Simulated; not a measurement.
# CH₂NaPSn: what the fields show

Input

```
crystal:
  periodic: [false, false, false]
  atoms:
    - symbol: C
      position_ang: [0.550965, 0.312828, 0.263684]
    - symbol: Na
      position_ang: [-1.340848, -1.333916, -0.008647]
    - symbol: P
      position_ang: [-0.435677, 0.671022, -1.371281]
    - symbol: Sn
      position_ang: [1.428056, 2.116543, -0.884026]
    - symbol: H
      position_ang: [0.141727, 0.599454, 1.245437]
    - symbol: H
      position_ang: [1.258577, -0.529254, 0.324200]
basis:
  gaussian: {orbitals: def2-TZVPD}
hamiltonian: {xc: pbe0}
output: {forces: true, orbitals: {seedname: orbitals}}
```

Command:

```sh
dft run input.yaml --threads 2 --pin off --max-ram 4350MiB --events-out events.jsonl --progress --plain --runs-dir runs
```

Geometry: B3LYP-D3(BJ)/def2-SVP; core potentials replace the inner electrons of Sn.

Theory: isolated molecule in a Gaussian basis; Kohn-Sham density functional theory, functional PBE0.

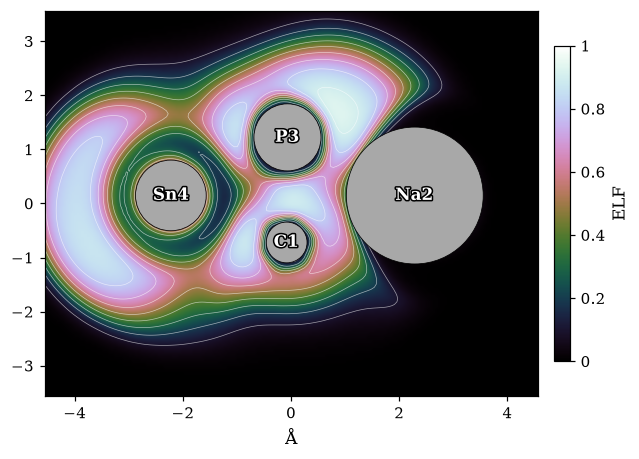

Figure 1. Electron localisation function on the plane of atoms C1, P3 and Na2. Grey discs cover the atomic cores.

> Interpret the plot.

- The plane passes through C, Na, P and Sn nuclei.
- C–P (1.94 Å): the ELF peaks at about 0.90 between the atoms (a covalent bond).
- C–Sn (2.31 Å): the ELF peaks at about 0.85 in the valence shell of C, 0.7 Å from its nucleus, and drops to about 0.15 between the two atoms.
- Sn–P (2.41 Å): the ELF peaks at about 0.70 in the valence shell of P, 1.0 Å from its nucleus, and drops to about 0.20 between the two atoms.
- C–Na (2.52 Å): the ELF peaks at about 0.75 in the valence shell of C, 0.8 Å from its nucleus, and is about 0.30 at the midpoint.
- Na–P (2.59 Å): the ELF peaks at about 0.75 in the valence shell of P, 1.0 Å from its nucleus, and is about 0.50 at the midpoint.

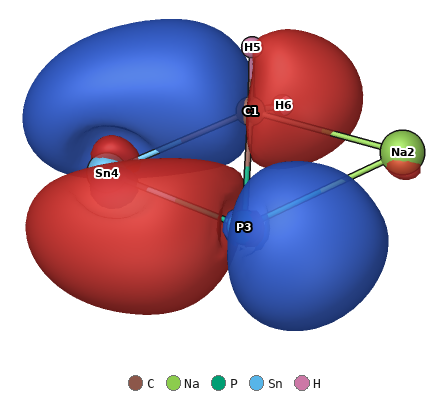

Figure 2. The HOMO−1 at ±0.08 Å⁻³ᐟ² (red and blue are the two phases), seen at a tilt.

> What is the character of this orbital?

It lies mainly on Sn4 (about 35 %), P3 (about 35 %) and C1 (about 20 %). Its energy is −4.86 eV.

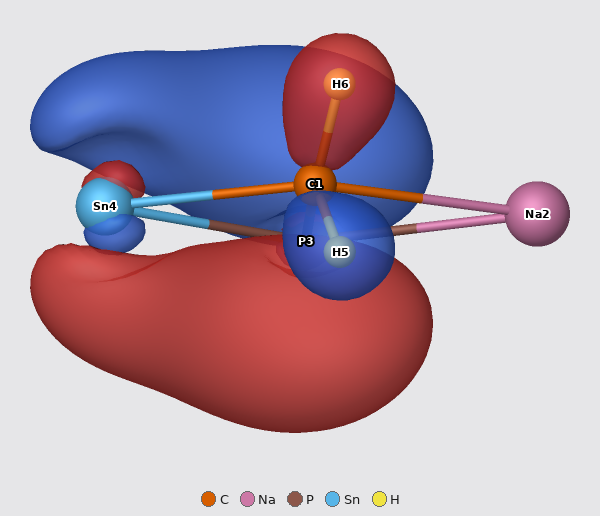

Figure 3. The HOMO at ±0.1 Å⁻³ᐟ² (blue and red are the two phases), seen from one side.

> What is the character of this orbital?

By Hirshfeld shares it lies mainly on P3 (about 60 %) and Sn4 (about 25 %). Its energy is −4.65 eV.

Cost: the run behind this (6 atoms in its input) took 6.6 s of wall time on 2 threads of Arm Neoverse V2. The host was shared, so the time is rough. The program was a development build.
